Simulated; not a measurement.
# Electron bands of alpha-In₂S₃ ferroelectric layer monolayer

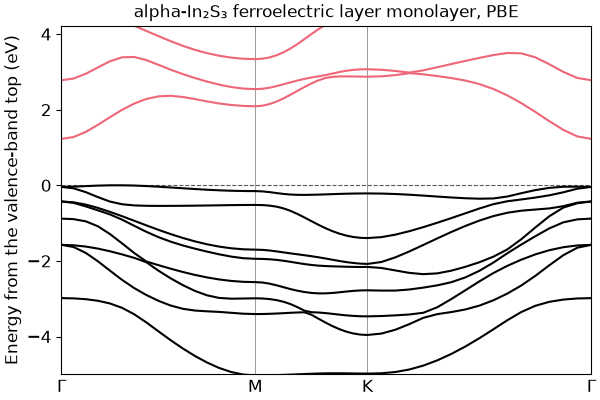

Alpha-In₂S₃ ferroelectric layer monolayer; a = 3.882 Å in the plane. The plot shows bands taken from a PBE calculation by the program (a plane-wave cutoff of 420 eV and 12 × 12 × 1 k-points). Zero is the top of the valence band.

Along this path the valence-band top lies between Γ and M (about 31 % of the way from Γ) and the conduction-band bottom at Γ. That makes an indirect gap of 1.23 eV. Vertical transitions start at 1.27 eV, at Γ. Gaps from PBE tend to fall short of measured ones, often by a third or more. Spin–orbit coupling is left out.

```
point  highest filled (eV)  lowest empty (eV)  difference (eV)
    Γ                −0.04               1.23             1.27
    M                −0.15               2.09             2.25
    K                −0.22               2.87             3.09
```

Measured cost: 9.2 s on 2 threads of Intel Xeon 6975P-C (Granite Rapids), shared host (SCF, bands and DOS, PBE-D3(BJ), In2S3, 5 atoms, k-mesh 12×12×1, cutoff 420 eV).
